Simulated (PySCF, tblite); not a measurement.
# GeH₅O₄PSSi, a small gas-phase stand-in for a defect centre: NMR shifts, core binding energies and electronic excitations

Aim: the NMR shifts, core binding energies and electronic excitations of `O=P(O)(O)[O][Ge][S][SiH3]`. It is drawn as: twofold Ge.

Computed with tblite 0.8.0 and PySCF 2.14.0; each step states its level. No surroundings beyond the atoms listed, unless a continuum is named. Atoms count from 0, parts from 1.

### Step 1. Starting point

13 atoms, charge 0, multiplicity 1; geometry: distance geometry start.

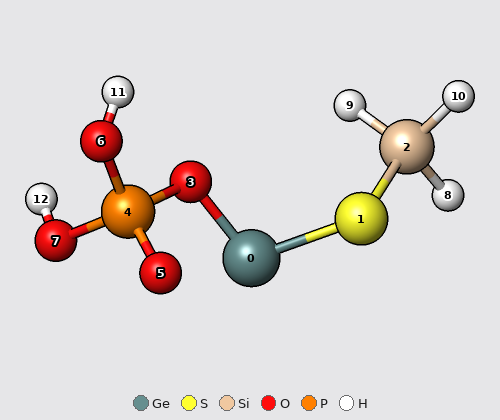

The starting geometry (germanium teal, sulfur yellow, silicon light orange, oxygen red, phosphorus orange, hydrogen white), atoms numbered.

### Step 2. Geometry optimisation with GFN2-xTB

Job settings and geometry (Å):

```
{"job": {"kind": "relax", "xc": "GFN2-xTB", "basis": "xTB"}, "charge": 0, "multiplicity": 1}
Ge     0.320444    -0.054966    -1.565671
S      2.053213    -1.116313    -0.653398
Si     3.379240     0.298608     0.297363
O     -0.747743     0.384480    -0.184320
P     -2.218425    -0.416158    -0.481854
O     -1.982474    -1.657077    -1.352187
O     -2.928719    -0.850955     0.977425
O     -3.201868     0.714782    -1.250961
H      4.344488     0.704434    -0.757682
H      2.648977     1.440098     0.836072
H      4.091991    -0.428935     1.385551
H     -2.510438    -0.477783     1.793812
H     -3.239880     1.483133    -0.652454
```

Method: GFN2-xTB geometry optimisation, gas phase.

The run is started by

```sh
$ OMP_NUM_THREADS=1 python cluster_run.py task.json out
```

The driver reads the jobs from task.json and runs them one after another.

What it wrote:

```text
step      E/eV     max force
  0    -775.00405    4.001
  1    -775.50016    2.477
  2    -775.79532    1.130
  3    -775.82671    0.566
  4    -775.84136    0.467
  5    -775.89989    0.637
  6    -775.91424    0.619
  7    -775.96014    0.455
  8    -775.98276    0.512
  9    -776.00419    0.463
 10    -776.02005    0.559
 11    -776.03586    0.490
 12    -776.05431    0.517
 13    -776.07796    0.480
 14    -776.09873    0.430
 15    -776.12049    0.461
 16    -776.15017    0.488
 17    -776.18454    0.547
 18    -776.22309    0.549
 19    -776.25635    0.747
 20    -776.28823    0.610
 21    -776.31828    0.676
 22    -776.35414    0.481
 23    -776.36999    0.574
 24    -776.38524    0.308
 25    -776.39901    0.371
 26    -776.41103    0.276
 27    -776.41896    0.252
 28    -776.42578    0.234
 29    -776.43241    0.238
 30    -776.43866    0.291
 31    -776.44250    0.268
 32    -776.44685    0.206
 33    -776.45100    0.154
 34    -776.45505    0.183
 35    -776.45912    0.189
 36    -776.46273    0.172
 37    -776.46612    0.177
 38    -776.47039    0.188
 39    -776.47604    0.223
 40    -776.48354    0.256
 41    -776.49227    0.296
 42    -776.50056    0.261
 43    -776.50662    0.507
 44    -776.51335    0.247
 45    -776.51754    0.152
 46    -776.52058    0.130
 47    -776.52246    0.125
 48    -776.52503    0.155
 49    -776.52721    0.149
 50    -776.52984    0.163
 51    -776.53300    0.170
 52    -776.53684    0.180
 53    -776.54041    0.144
 54    -776.54236    0.149
 55    -776.54320    0.131
 56    -776.54402    0.110
 57    -776.54545    0.155
 58    -776.54711    0.152
 59    -776.54842    0.144
 60    -776.54938    0.139
 61    -776.55034    0.135
 62    -776.55155    0.125
 63    -776.55299    0.109
 64    -776.55433    0.104
 65    -776.55565    0.126
 66    -776.55708    0.126
 67    -776.55843    0.087
 68    -776.55940    0.089
 69    -776.56020    0.074
 70    -776.56117    0.098
 71    -776.56266    0.149
 72    -776.56494    0.171
 73    -776.56768    0.183
 74    -776.57002    0.133
 75    -776.57157    0.083
 76    -776.57252    0.080
 77    -776.57307    0.066
 78    -776.57340    0.060
 79    -776.57380    0.108
 80    -776.57445    0.078
 81    -776.57572    0.073
 82    -776.57619    0.041
 83    -776.57638    0.025
 84    -776.57649    0.024
 85    -776.57665    0.037
 86    -776.57687    0.038
 87    -776.57715    0.038
 88    -776.57742    0.033
 89    -776.57761    0.035
 90    -776.57775    0.035
 91    -776.57788    0.030
 92    -776.57803    0.037
 93    -776.57824    0.045
 94    -776.57850    0.050
 95    -776.57878    0.042
 96    -776.57896    0.025
 97    -776.57906    0.026
 98    -776.57913    0.027
 99    -776.57921    0.021
100    -776.57929    0.026
101    -776.57934    0.022
102    -776.57939    0.022
103    -776.57946    0.026
104    -776.57961    0.029
105    -776.57979    0.036
106    -776.57999    0.033
107    -776.58017    0.039
108    -776.58034    0.040
109    -776.58044    0.087
110    -776.58068    0.036
111    -776.58089    0.037
112    -776.58119    0.040
113    -776.58135    0.039
114    -776.58161    0.060
115    -776.58169    0.030
116    -776.58176    0.079
117    -776.58183    0.044
118    -776.58192    0.024
119    -776.58201    0.026
120    -776.58209    0.050
121    -776.58217    0.041
122    -776.58233    0.041
123    -776.58250    0.028
124    -776.58189    0.292
125    -776.58265    0.038
126    -776.58274    0.021
127    -776.57816    0.675
128    -776.58283    0.015
129    -776.58290    0.015
130    -776.58291    0.200
131    -776.58311    0.022
132    -776.58319    0.041
133    -776.58291    0.273
134    -776.58333    0.053
135    -776.58342    0.061
136    -776.57655    0.840
137    -776.58359    0.039
138    -776.58372    0.030
139    -776.56679    1.198
140    -776.58387    0.015
141    -776.58399    0.016
142    -776.56447    1.260
143    -776.58413    0.027
144    -776.58425    0.032
145    -776.56182    1.329
146    -776.58438    0.038
147    -776.58451    0.041
148    -776.55080    1.474
149    -776.58452    0.026
150    -776.58465    0.018
151    -776.58387    0.356
152    -776.58494    0.022
153    -776.58507    0.042
154    -776.58517    0.139
155    -776.58527    0.067
156    -776.58533    0.043
157    -776.58536    0.037
158    -776.58533    0.037
159    -776.58587    0.065
160    -776.58652    0.057
161    -776.58712    0.087
162    -776.57188    1.133
163    -776.58749    0.065
164    -776.58778    0.053
165    -776.58700    0.508
166    -776.58906    0.033
167    -776.58945    0.062
168    -776.58983    0.203
169    -776.59011    0.116
170    -776.59051    0.038
171    -776.59104    0.023
172    -776.59134    0.118
173    -776.59158    0.045
174    -776.59193    0.036
175    -776.59219    0.071
176    -776.59233    0.034
177    -776.59246    0.035
178    -776.59258    0.028
179    -776.59265    0.028
180    -776.59275    0.020
181    -776.59282    0.018
182    -776.59288    0.017
183    -776.59291    0.016
184    -776.59295    0.018
185    -776.59298    0.011
186    -776.59300    0.012
187    -776.59301    0.008
```

Relaxation path:

```tsv
step	energy from step 0 (eV)	largest force (eV/Å)
0	0.0000	4.0009
7	-0.9561	0.4552
14	-1.0947	0.4301
21	-1.3142	0.6766
28	-1.4217	0.2340
35	-1.4551	0.1890
42	-1.4965	0.2611
49	-1.5232	0.1491
56	-1.5400	0.1099
63	-1.5489	0.1094
70	-1.5571	0.0981
77	-1.5690	0.0656
84	-1.5724	0.0249
91	-1.5738	0.0299
98	-1.5751	0.0268
105	-1.5757	0.0357
112	-1.5771	0.0395
119	-1.5780	0.0256
126	-1.5787	0.0219
133	-1.5789	0.2726
140	-1.5798	0.0149
147	-1.5805	0.0409
154	-1.5811	0.1394
161	-1.5831	0.0875
168	-1.5858	0.2029
175	-1.5881	0.0706
182	-1.5888	0.0168
187	-1.5890	0.0083
```

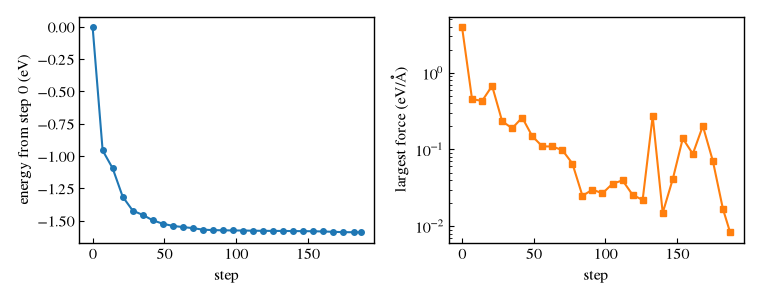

Energy and largest force along the relaxation.

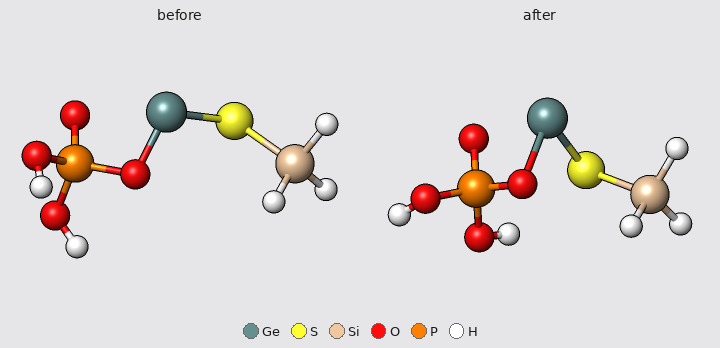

Before and after, at one scale.

Close pairs (by a distance rule), those that changed most:

```tsv
bond	before (Å)	after (Å)	change (Å)
Ge0–O5	2.813	2.076	-0.738
Ge0–O3	1.801	2.142	+0.341
O3–P4	1.701	1.516	-0.185
Ge0–P4	2.784	2.602	-0.182
P4–O7	1.685	1.566	-0.119
P4–O6	1.680	1.580	-0.100
Ge0–S1	2.227	2.275	+0.048
Si2–H10	1.490	1.456	-0.035
```

### Step 3. Geometry optimisation at PBE0-D3(BJ)/def2-SVP

Job settings and geometry (Å):

```
{"job": {"xc": "PBE0", "basis": "def2-SVP", "d3": "d3bj", "grid": 2, "kind": "geom", "shake": 0.01}, "charge": 0, "multiplicity": 1}
Ge     0.448459    -0.460666    -1.777661
S      1.228114    -1.389716     0.119645
Si     2.696484     0.117946     0.547793
O     -0.499334     1.111419    -0.653699
P     -1.706292     0.167440    -0.430528
O     -1.526311    -1.009184    -1.371600
O     -1.797382    -0.328464     1.075525
O     -3.044827     0.929542    -0.644599
H      3.591555     0.275162    -0.588820
H      2.066726     1.382373     0.903775
H      3.391210    -0.475644     1.705679
H     -1.024948    -0.847901     1.312993
H     -3.813243     0.510320    -0.191098
```

What it wrote:

```text
step   0  E = -3408.35318767  max force = 0.038187
step   1  E = -3408.36215485  max force = 0.010536
step   2  E = -3408.36250560  max force = 0.003495
step   3  E = -3408.36277315  max force = 0.004228
step   4  E = -3408.36312880  max force = 0.007119
step   5  E = -3408.36325784  max force = 0.009455
step   6  E = -3408.36367438  max force = 0.005242
step   7  E = -3408.36392685  max force = 0.003413
step   8  E = -3408.36402120  max force = 0.002057
step   9  E = -3408.36421336  max force = 0.000992
step  10  E = -3408.36424938  max force = 0.000782
step  11  E = -3408.36428129  max force = 0.000428
step  12  E = -3408.36428902  max force = 0.000352
optimisation converged
```

Run time: 5.4 min. Hardware: 1 thread of Arm Neoverse V1, shared host; peak memory 0.87 GiB.

Along the way:

```tsv
step	energy from step 0 (eV)	largest force component (eV/Å)
0	0.0000	1.9637
1	-0.2440	0.5418
2	-0.2536	0.1797
3	-0.2608	0.2174
4	-0.2705	0.3661
5	-0.2740	0.4862
6	-0.2854	0.2696
7	-0.2922	0.1755
8	-0.2948	0.1058
9	-0.3000	0.0510
10	-0.3010	0.0402
11	-0.3019	0.0220
12	-0.3021	0.0181
```

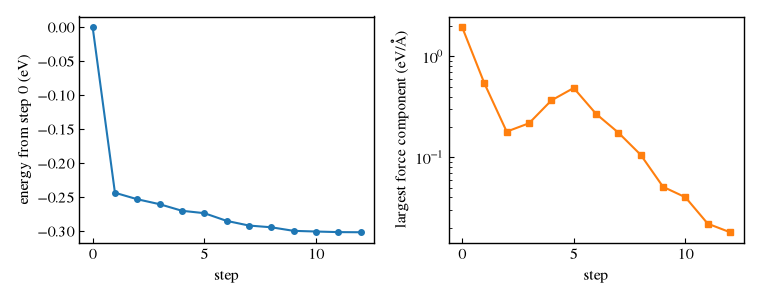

Energy and largest force along the relaxation.

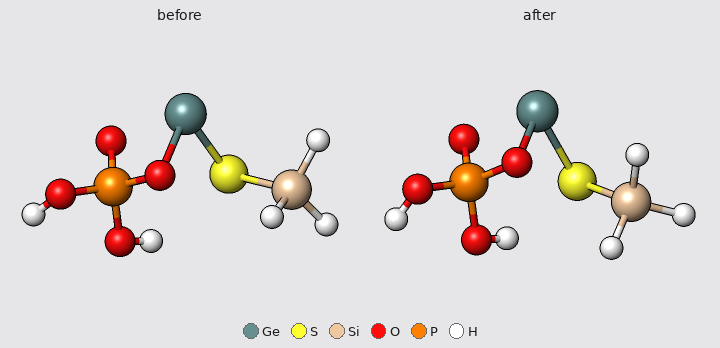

Before and after, at one scale.

Close pairs (by a distance rule), those that changed most:

```tsv
bond	before (Å)	after (Å)	change (Å)
Ge0–S1	2.252	2.375	+0.123
Ge0–O3	2.152	2.058	-0.094
Ge0–O5	2.089	2.024	-0.065
Si2–H8	1.455	1.498	+0.043
Si2–H9	1.457	1.491	+0.034
P4–O5	1.517	1.552	+0.034
Ge0–P4	2.618	2.585	-0.033
P4–O7	1.555	1.583	+0.028
```

The next job starts from the end point, and lists it.

```tsv
at the end point	value
point group (found at 0.08 Å tolerance)	C1
rotational constants (GHz, main isotopes)	1.396, 0.737, 0.606
dipole moment (D)	1.85
```

### Step 4. Nuclear shieldings: PBE0/pcSseg-1

Job settings and geometry (Å):

```
{"job": {"kind": "nmr", "xc": "PBE0", "basis": "pcSseg-1"}, "charge": 0, "multiplicity": 1}
Ge     0.511716    -0.771916    -1.839129
S      1.159296    -1.627243     0.280105
Si     2.381087     0.075617     0.749485
O     -0.257671     0.926728    -0.968402
P     -1.536642     0.157610    -0.565678
O     -1.441114    -1.121632    -1.438557
O     -1.627187    -0.189064     0.983877
O     -2.841400     1.021159    -0.806712
H      2.757850     0.766960    -0.524731
H      1.663859     1.036222     1.636025
H      3.622508    -0.392756     1.430144
H     -0.863591    -0.773137     1.202606
H     -3.519894     0.876135    -0.133172
```

Level: GIAO PBE0/pcSseg-1 NMR shielding, non-relativistic, gas phase.

What it wrote:

```text
coarse grid: 59640 points
cycle   1  E = -3408.5468933366  dE =  7.258e-01  |g| = 1.520e+00  |ddm| = 3.759e+00
cycle   2  E = -3408.1128415701  dE =  4.341e-01  |g| = 2.135e+00  |ddm| = 2.481e+00
cycle   3  E = -3408.8681323530  dE = -7.553e-01  |g| = 2.378e-01  |ddm| = 1.590e+00
cycle   4  E = -3408.8766877246  dE = -8.555e-03  |g| = 1.162e-01  |ddm| = 2.368e-01
cycle   5  E = -3408.8790014288  dE = -2.314e-03  |g| = 2.195e-02  |ddm| = 9.869e-02
cycle   6  E = -3408.8791042405  dE = -1.028e-04  |g| = 4.890e-03  |ddm| = 2.555e-02
cycle   7  E = -3408.8791084285  dE = -4.188e-06  |g| = 2.422e-03  |ddm| = 5.726e-03
final grid: 120328 points
cycle   8  E = -3408.8791257400  dE =  3.026e-06  |g| = 4.812e-03  |ddm| = 4.913e-03
cycle   9  E = -3408.8791122741  dE =  1.347e-05  |g| = 9.838e-03  |ddm| = 9.160e-03
cycle  10  E = -3408.8791299010  dE = -1.763e-05  |g| = 4.024e-04  |ddm| = 6.246e-03
cycle  11  E = -3408.8791299334  dE = -3.244e-08  |g| = 5.099e-05  |ddm| = 3.597e-04
cycle  12  E = -3408.8791299338  dE = -4.084e-10  |g| = 9.725e-06  |ddm| = 3.654e-05
converged SCF energy = -3408.8791299338

GIAO shielding tensors (ppm)
atom      isotropic    diamagn.    paramagn.     s11        s22        s33       span
  0 Ge    1386.848    2755.623   -1368.775   1080.942   1177.261   1902.342    821.400
  1 S      651.988    1061.528    -409.541    448.134    636.389    871.440    423.307
  2 Si     419.906     878.685    -458.779    366.983    442.413    450.321     83.338
  3 O      134.445     400.245    -265.799     62.214    130.861    210.261    148.047
  4 P      297.956     967.143    -669.187    260.803    289.510    343.553     82.750
  5 O      124.656     403.467    -278.811     68.109    110.650    195.208    127.099
  6 O      193.031     395.954    -202.923    142.356    179.731    257.006    114.650
  7 O      222.554     386.611    -164.057    166.375    192.763    308.525    142.150
  8 H       26.721      28.651      -1.930     23.216     25.473     31.474      8.257
  9 H       26.847      29.410      -2.563     21.931     26.025     32.586     10.655
 10 H       26.713      27.726      -1.014     22.377     24.140     33.622     11.245
 11 H       24.743      32.739      -7.996     13.996     22.580     37.652     23.657
 12 H       27.263      28.359      -1.096     19.265     22.485     40.040     20.776
```

Run time: 41 s. Hardware: 1 thread of Arm Neoverse V1, shared host; peak memory 1.1 GiB.

Shifts follow as δ = σ(reference) − σ, with reference shieldings (ppm) from runs at the same level and on the same kind of geometry: 1H TMS 31.27, 29Si TMS 352.0, 17O H2O 334.6, 31P H3PO4 310.1, 33S CS2 496, 73Ge GeMe4 1330. The references are single molecules in the gas phase, so shifts against H2O, NH3, PH3, H3PO4 or CFCl3 are not on the usual liquid scales and can be off by tens of ppm.

```tsv
atoms	environment	σ (ppm)	δ (ppm)
H11	hydrogen on an oxygen bonded to P	24.74	6.52
H10	hydrogen on a silicon bonded to S	26.71	4.55
H8	hydrogen on a silicon bonded to S	26.72	4.55
H9	hydrogen on a silicon bonded to S	26.85	4.42
H12	hydrogen on an oxygen bonded to P	27.26	4.00
Ge0		1387	-57
S1	sulfur bonded to Ge, Si	652	-156
Si2	silicon bonded to S, 3 H	419.9	-67.9
O5	oxygen bonded to Ge, P	124.7	209.9
O3	oxygen bonded to Ge, P	134.4	200.1
O6	oxygen bonded to P, H	193.0	141.5
O7	oxygen bonded to P, H	222.6	112.0
P4		298.0	12.2
```

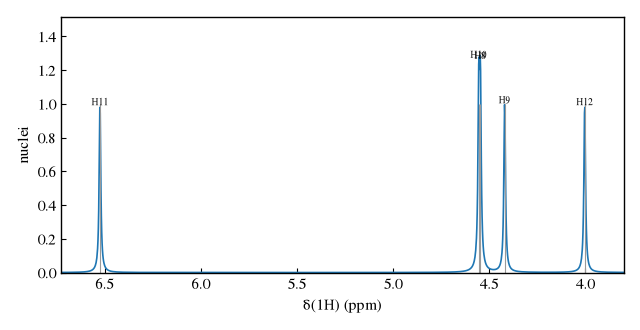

1H lines at the computed shifts, without couplings. Lines are broadened to a width of 0.01 ppm (Lorentzian).

Charges from the same density, by scheme (e):

```tsv
atoms	Mulliken	IAO	Hirshfeld	ESP fit
Ge0	0.58	0.63	0.35	0.33
S1	-0.53	-0.47	-0.22	-0.36
Si2	0.47	0.52	0.27	0.28
O3	-0.67	-0.83	-0.30	-0.44
P4	1.39	2.01	0.55	1.04
O5	-0.68	-0.83	-0.32	-0.43
O6	-0.49	-0.75	-0.23	-0.59
O7	-0.45	-0.72	-0.21	-0.55
```

Mulliken charges:

Ge0 0.58; S1 -0.53; Si2 0.47; O3 -0.67; P4 1.39; O5 -0.68; O6 -0.49; O7 -0.45; H8 -0.07; H9 -0.06; H10 -0.06; H11 0.29; H12 0.28

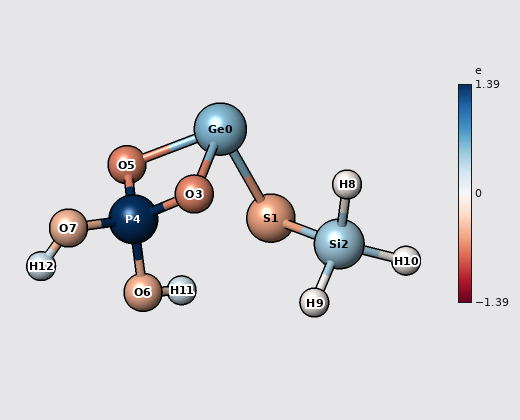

Mulliken charges, as colours on the atoms.

Mayer bond orders: Ge0–S1 0.90, S1–Si2 0.91, Ge0–O3 0.48, O3–P4 1.29, P4–O5 1.27, P4–O6 1.14, P4–O7 1.13, Ge0–O5 0.52.

Ring of atoms Ge0, O3, P4, O5: NICS(0) -10.1, NICS(1) -2.9, NICS(1)zz -3.9 ppm (means of both faces).

(Part 1 of 2 ends here.)
